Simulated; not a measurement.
Consider Pt(100) monolayer.

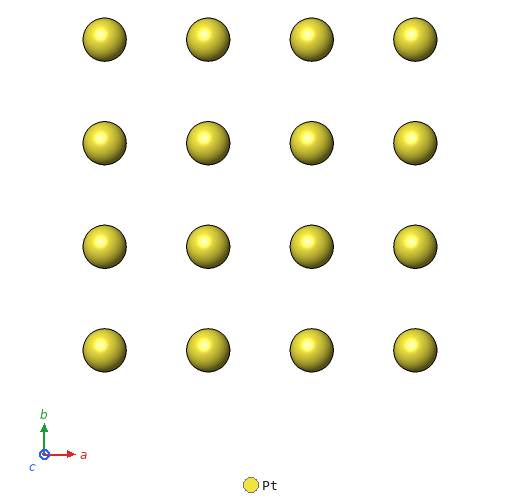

The structure (platinum yellow). 4×4×1 cells are drawn.

The cell holds 1 atom: 1 Pt. Its edges and angles: a = 2.772 Å, b = 2.772 Å, c = 18.000 Å, α = 90.0°, β = 90.0°, γ = 90.0°. Vacuum lies along c.

```xyz
1
Lattice="2.7719 0.0000 0.0000 0.0000 2.7719 0.0000 0.0000 0.0000 18.0000" Properties=species:S:1:pos:R:3
Pt    1.3859    1.3859    9.0000
```

Method: plane-wave DFT, PBE, built-in PAW. Run with metal Pt, face 100, setting 1 layer. The main runs have no spin polarisation; a magnetic state could lie lower and would change these results.

Running mean over 1.96 Å of the planar mean; the ramp of the sawtooth is left out.

Q: Give the electron's electrostatic potential energy less the Fermi level against z at this level of theory.

In the vacuum the potential turns flat, and its height over the Fermi level, 6.36 eV, is the work function of the face beside that plateau.

Electron's electrostatic potential energy less the Fermi level against z:

```
z (Å)  electron's electrostatic potential energy less the Fermi level (eV)
  3.0                                                                 6.36
  3.5                                                                 6.36
  4.0                                                                 6.36
  4.5                                                                 6.36
  5.0                                                                 6.36
  5.5                                                                 6.35
  6.0                                                                 6.33
  6.5                                                                 6.21
  7.0                                                                 5.68
  7.5                                                                 3.33
  8.0                                                                -2.38
  8.5                                                                -8.17
  9.0                                                                -10.2
  9.5                                                                -8.17
 10.0                                                                -2.38
 10.5                                                                 3.33
 11.0                                                                 5.68
 11.5                                                                 6.21
 12.0                                                                 6.33
 12.5                                                                 6.35
 13.0                                                                 6.36
 13.5                                                                 6.36
 14.0                                                                 6.36
 14.5                                                                 6.36
 15.0                                                                 6.36
```

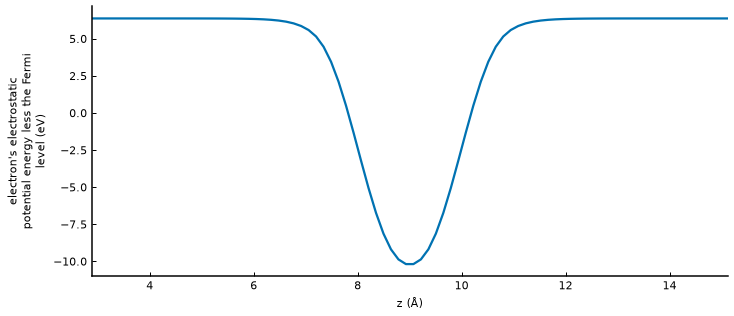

Electron's electrostatic potential energy less the Fermi level against z.

Wall times in the study that this comes from, which may hold more runs than are used here (SCF, PBE, Pt, k-mesh 15×15×1, cutoff 420 eV), all on 2 threads of Arm Neoverse N1, shared host:

| atoms | runs | wall time |
| --- | --- | --- |
| 1 | 1 | 12 s |
| 2 | 1 | 13 s |
| 3 | 1 | 28 s |
| 4 | 1 | 43 s |
| 5 | 1 | 70 s |
| 6 | 1 | 89 s |
| 8 | 1 | 2.3 min |
| 10 | 1 | 3.3 min |
| 13 | 1 | 6 min |
| 7 | 3 | 79 s to 3.2 min each |

[Logs are printed without paths, hosts, clocks, repeated set-up lines and the standing remarks that a program may print on its own settings, such as how far it seeks lower states.]

[Hosts, paths, dates, database ids (printed as entryN), source tags and the programs' standing remarks are cut or masked in the printed files.]

[Maps of the electrostatic potential energy from the program leave out the sawtooth potential of an applied field or a dipole correction, so their vacuum need not be flat; planar profiles and work functions include it.]
